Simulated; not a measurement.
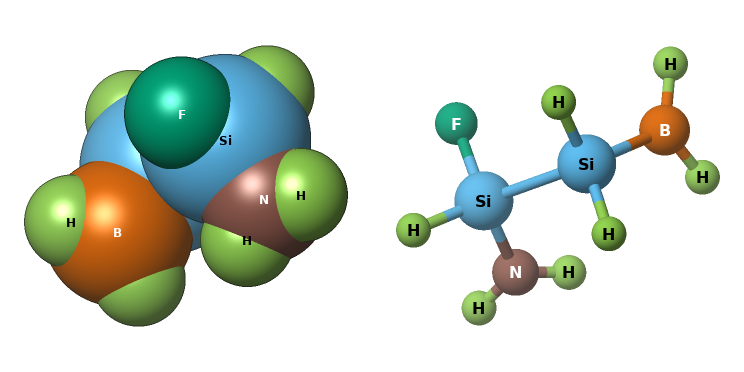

Two views of one molecule.

What does the picture show?

It has 12 atoms: 1 boron, 1 fluorine, 7 hydrogen, 1 nitrogen and 2 silicon (BFH₇NSi₂). As SMILES it reads `B[SiH2][Si@H](N)F`. It has no ring. Among its groups: Si–H bond, Si–N bond, B–H bond. The point group is C1. Coordination, clear cases only: 1 B trigonal planar; 2 Si tetrahedral.

More results for the same structure follow; atom numbers are the same in all pictures, views and colours differ. The geometry was computed by an optimisation with PBE0-D4/def2-TZVP.

## Geometry

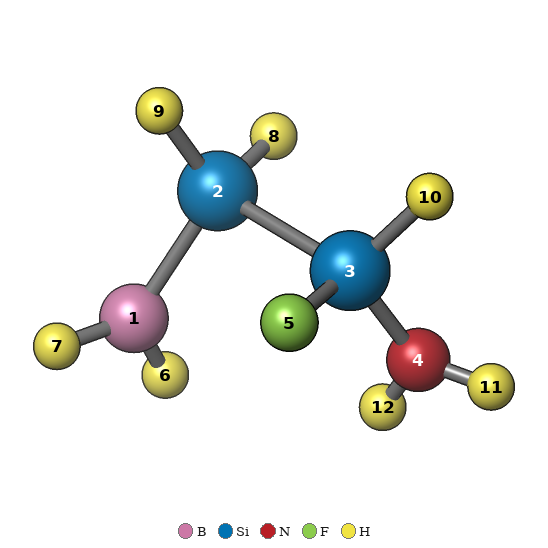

Atoms carry their numbers in the input.

List the bonds and their lengths.

| bond | length (Å) | order |
| --- | --- | --- |
| B1–Si2 | 1.986 | single |
| B1–H6 | 1.197 | single |
| B1–H7 | 1.194 | single |
| Si2–Si3 | 2.357 | single |
| Si2–H8 | 1.489 | single |
| Si2–H9 | 1.488 | single |
| Si3–N4 | 1.699 | single |
| Si3–F5 | 1.611 | single |
| Si3–H10 | 1.484 | single |
| N4–H11 | 1.007 | single |
| N4–H12 | 1.006 | single |

## Vibrations

Harmonic vibrations computed with RKS PBE0-D4/def2-TZVP at a stationary point of the same level.

**How many vibrational modes are there, and where do they lie?**

30 modes: 47, 80, 133, 199, 219, 283, 321, 350, 412, 428, 543, 602, 654, 705, 756, 815, 844, 888, 904, 931, 949, 1164, 1583, 2207, 2220, 2224, 2582, 2674, 3613, 3711 cm⁻¹.

## Electronic properties

Level of theory: RKS r2SCAN-D4/def2-TZVPP.

**What is the HOMO energy (Kohn–Sham orbital)?**

−6.84 eV.

**Give the HOMO–LUMO gap at this level.**

3.70 eV.

**What is the dipole moment?**

1.94 D.

**What is the dispersion correction?**

−6.5 kJ/mol.

## Charges

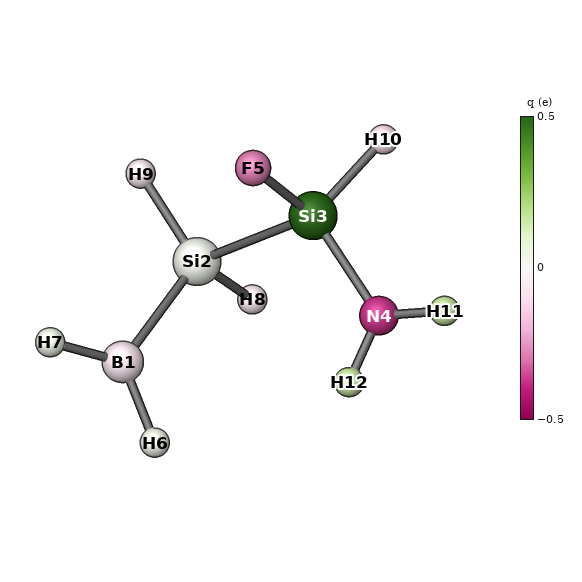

Atoms are coloured by their Mulliken charges. Properties computed with RKS PBE-D4/def2-TZVPP.

**Which atom carries the highest charge (most positive or least negative)?**

Si3 (0.49 e).

**And the lowest?**

N4 (−0.37 e).

Give the Mulliken charges atom by atom.

| atom | value (e) |
| --- | --- |
| B1 | −0.06 |
| Si2 | 0.03 |
| Si3 | 0.49 |
| N4 | −0.37 |
| F5 | −0.28 |
| H6 | 0.03 |
| H7 | 0.04 |
| H8 | −0.05 |
| H9 | −0.05 |
| H10 | −0.09 |
| H11 | 0.16 |
| H12 | 0.15 |

Mulliken values depend strongly on the basis set and can even reverse the polarity of a bond.

Wall time of the runs with 12 atoms in the input: PBE-D4/def2-TZVPP single point, 3.7 s; r2SCAN-D4/def2-TZVPP single point, 5.5 s; PBE0-D4/def2-TZVP relaxation, 64 s; PBE0-D4/def2-TZVP vibrational analysis, 4.3 min. They ran on 4 threads of Intel Xeon Platinum 8488C. Launch command: `dft run in.yaml --threads 4 --pin off --events-out ev --progress --plain --max-ram 10444MiB`. This isn't a like-for-like benchmark. The hosts were shared with other jobs. The program was a development build.
